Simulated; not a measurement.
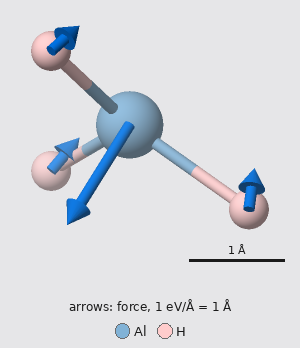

Starting geometry of AlH$_{3}$ with the computed forces as blue arrows. A ball-and-stick model, seen from a free direction.

Computed with RKS PBE0-D4/def2-TZVP. Settings: force threshold 0.005 eV/Å; at most 200 steps.

### What follows when this structure is relaxed?

It isn't relaxed: the largest force vector, on the Al atom, is 1.36 eV/Å. The atoms end up moving mostly along the starting forces (cosine between the two patterns 0.98). The energy falls by 3.99 kcal/mol in 3 geometry steps. Largest force component: 1.1 eV/Å at the start, 0.00039 eV/Å at the end. The atom that moves furthest after the best rigid fit is the Al atom (0.20 Å). Largest moves by element: Al 0.20 Å, H 0.07 Å. Among the contacts that change: Al–H 1.608 → 1.586 Å. Among the angles between lasting bonds that change: H–Al–H 116.5° → 120.0°, H–Al–H 117.9° → 120.0°. The run took 0.9 s on 2 threads of Intel Xeon 6975P-C, on a shared host.
